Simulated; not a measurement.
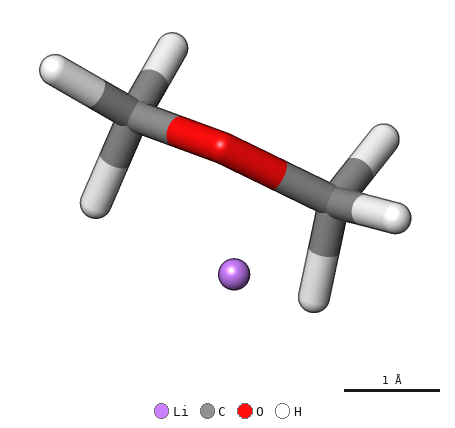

This is the input geometry for a relaxation of C₂H₆LiO (charge +1) (coarse preliminary run). The picture is a stick view, seen from a free direction.

The calculation used RKS PBE-D4/def2-SVP.

Input
```yaml
crystal:
  periodic: [false, false, false]
  atoms:
    - {symbol: Li, position_ang: [0.011400, 0.051400, -2.368900]}
    - {symbol: C, position_ang: [-1.112100, 0.372200, 0.313000]}
    - {symbol: O, position_ang: [0.079900, 0.224700, 0.999600]}
    - {symbol: C, position_ang: [1.113100, -0.373800, 0.301400]}
    - {symbol: H, position_ang: [-0.985700, 1.080900, -0.557600]}
    - {symbol: H, position_ang: [-1.827000, 0.810800, 1.006700]}
    - {symbol: H, position_ang: [-1.508300, -0.595800, -0.048900]}
    - {symbol: H, position_ang: [1.435800, 0.274100, -0.566500]}
    - {symbol: H, position_ang: [1.952700, -0.463100, 0.988300]}
    - {symbol: H, position_ang: [0.840100, -1.381400, -0.067100]}
basis:
  gaussian: {orbitals: def2-SVP}
total_charge: 1
hamiltonian: {xc: pbe, dispersion: d4}
relax: {f_tol: 0.03, max_steps: 250}
```

Command:
```bash
dft run in.yaml --threads 4 --pin off --events-out ev --progress --plain --max-ram 9574MiB
```

> Predict the outcome.

Li1 moves most after the best rigid fit: 0.36 Å. By element the largest moves are Li 0.36 Å, H 0.18 Å, O 0.10 Å, C 0.04 Å. Some distances before and after: Li1–H5 2.310 → 2.449 Å, Li1–C2 2.925 → 2.804 Å, Li1–C4 2.920 → 2.804 Å, C2–H7 1.107 → 1.132 Å. Among the angles between lasting bonds that change: O3–C2–H6 107.0° → 109.7°, H6–C2–H7 109.0° → 106.4°, C2–O3–C4 116.1° → 113.5°. After 5 accepted moves (6 points after the start) the energy has fallen by 7.24 kJ/mol. The largest force component goes from 0.7 to 0.0065 eV/Å. The line search rejected the trial step at point 5 of the run, counted from 0.

Final geometry:

```xyz
10

Li   -0.0993   -0.2660   -2.2304
C    -1.0891    0.4063    0.3057
O     0.0520    0.1406    1.0544
C     1.1161   -0.3340    0.2955
H    -0.9132    1.2201   -0.4626
H    -1.8941    0.7760    0.9696
H    -1.4923   -0.5227   -0.1998
H     1.4607    0.4233   -0.4733
H     1.9864   -0.5270    0.9518
H     0.8727   -1.3166   -0.2108
```

After the run, drawn alike:

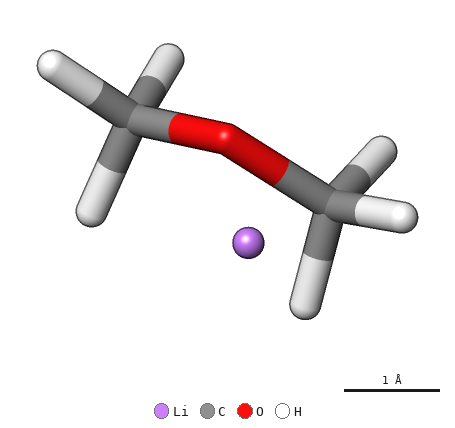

Limits of the set-up: the start holds two separate molecules, 2.3 Å apart at their closest, whose relative position is a soft coordinate.

The run behind this (10 atoms in its input) took 2.3 s of wall time on 4 threads of AMD EPYC 9R45. The host was shared, and the program was a development build.
